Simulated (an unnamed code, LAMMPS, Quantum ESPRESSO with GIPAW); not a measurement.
# Reading the 27Al spectrum of a model aluminate glass

The model is an aluminate glass of 32 atoms, Al8Ba3Ca3O18, relaxed by DFT. Its 27Al parameters were calculated by GIPAW (PBE, shifts against aqueous Al3+), field gradients by PAW.

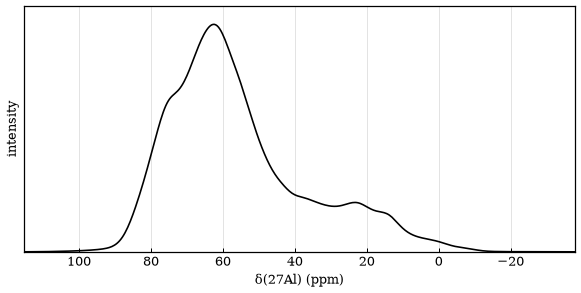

Simulated spectrum: 27Al fast MAS, 9.4 T (104.4 MHz), central transition to second order, lines broadened by 6 ppm; rigid lattice, with dipolar and J couplings and satellite transitions left out. Well-separated maxima, weaker and overlapping ones left out (ppm: height): 62.7: 1.00.

| line | δ_iso (ppm) | span on the shift scale (ppm) | \|C_Q\| (MHz) | η_Q |
| --- | --- | --- | --- | --- |
| 1 | 88.3 | 60.7 | 6.73 | 0.69 |
| 2 | 85.2 | 27.2 | 3.59 | 0.92 |
| 3 | 83.2 | 62.2 | 7.11 | 0.68 |
| 4 | 81.8 | 50.3 | 6.45 | 0.83 |
| 5 | 80.9 | 25.5 | 5.52 | 0.87 |
| 6 | 74.9 | 34.5 | 4.10 | 0.82 |
| 7 | 73.4 | 34.8 | 4.19 | 0.44 |
| 8 | 40.5 | 54.5 | 5.86 | 0.63 |

Q: Sort the Al atoms by their surroundings.

In the model: Al[4]: lines 1, 2, 3, 4, 5, 6, 7; Al[5]: line 8. The classes stand apart in shift or in quadrupolar coupling.

| atom | surroundings | further | mean bond (Å) | bridge angle (°) | δ_iso (ppm) |
| --- | --- | --- | --- | --- | --- |
| Al6 | Al[4] | next 4 Al | 1.773 | 143 | 88.3 |
| Al7 | Al[4] | next 4 Al | 1.768 | 139 | 85.2 |
| Al5 | Al[4] | next 2 Al | 1.790 | 126 | 83.2 |
| Al4 | Al[4] | next 4 Al | 1.774 | 127 | 81.8 |
| Al8 | Al[4] | next 3 Al | 1.783 | 122 | 80.9 |
| Al3 | Al[4] | next 4 Al | 1.813 | 130 | 74.9 |
| Al1 | Al[4] | next 4 Al | 1.772 | 161 | 73.4 |
| Al2 | Al[5] | next 5 Al | 1.894 | 141 | 40.5 |

Higher coordination shields Al: the mean shift drops by 41 ppm for each further neighbour, judged on single atoms in some classes. The shares of structural units belong to this one small cell, cooled at 50 K/ps, and are not those of a real glass; strain and the lack of motion tend to raise C_Q of tetrahedral and modifier sites. Non-bridging oxygen on aluminium is rare in real glasses unless modifiers are in large excess, and a fast quench makes more of it. In tests on four oxide crystals this set-up gave field gradients 4 to 9 % above those of a second PAW code at oxygen, and 6 % below at Al in corundum. Spin-orbit coupling is missing, which matters for the heavy atoms and their light neighbours. The k mesh (2×2×2, shifted) is coarse and was not converged for this cell. The reference line of 27Al has a scatter of 4.0 ppm.

Wall times in the study that this comes from, which may hold more runs than are used here (PBE, Ba3Ca3Al8O18, 32 atoms, k-mesh 2×2×2), on shared hosts:

| program | run | cutoff | hardware | wall time |
| --- | --- | --- | --- | --- |
| unnamed code | SCF and fields at the nuclei | 420 eV | 4 threads of Arm Neoverse V2 | 14 s |

Each time is that of one step. Some steps read the files of earlier runs, which need not all be listed here.

[Hosts, paths, dates, database ids (printed as entryN), source tags and the programs' standing remarks are cut or masked in the printed files.]

[Where a shifted k mesh is named, it is that of the shielding runs; field gradients and relaxations by the unnamed code can have run on the unshifted mesh.]

[This study's Quantum ESPRESSO runs used a patched development version (8.0dev).]
